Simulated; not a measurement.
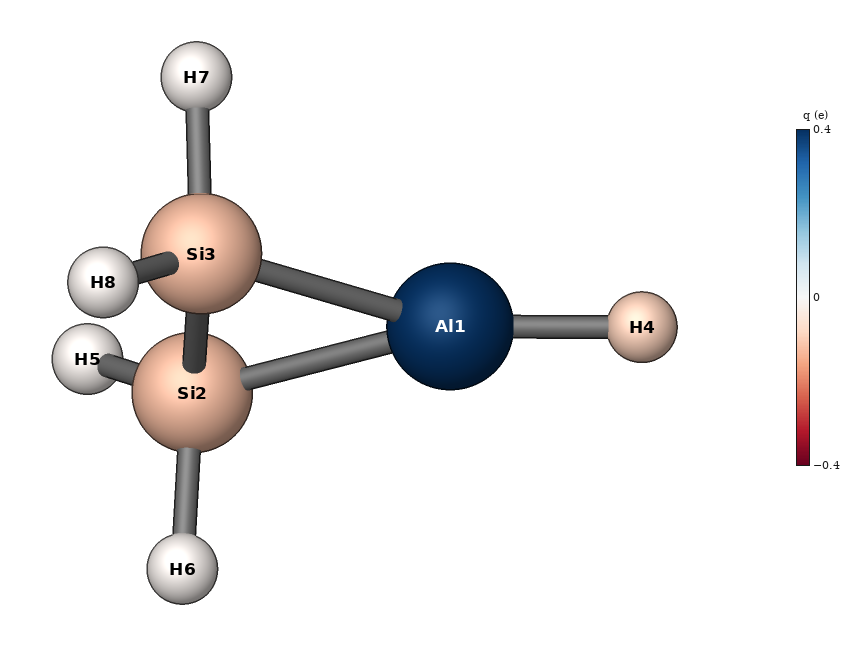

Atoms are coloured by their Mulliken charges. Computed geometry: PBE-D4/def2-SVP optimisation. No frequency run is at hand to confirm it as a minimum. Level of theory: RKS PBE-D4/def2-SVP.

Give the Mulliken charges atom by atom.

```json
{"atom": "Al1", "value (e)": "0.40"}
{"atom": "Si2", "value (e)": "−0.12"}
{"atom": "Si3", "value (e)": "−0.12"}
{"atom": "H4", "value (e)": "−0.09"}
{"atom": "H5", "value (e)": "−0.01"}
{"atom": "H6", "value (e)": "−0.02"}
{"atom": "H7", "value (e)": "−0.02"}
{"atom": "H8", "value (e)": "−0.01"}
```

Mulliken values depend strongly on the basis set and can even reverse the polarity of a bond.

Timing: the run behind this (8 atoms in its input) took 10 s on 2 threads of Arm Neoverse V2. The host was shared with other jobs. The program was a development build.
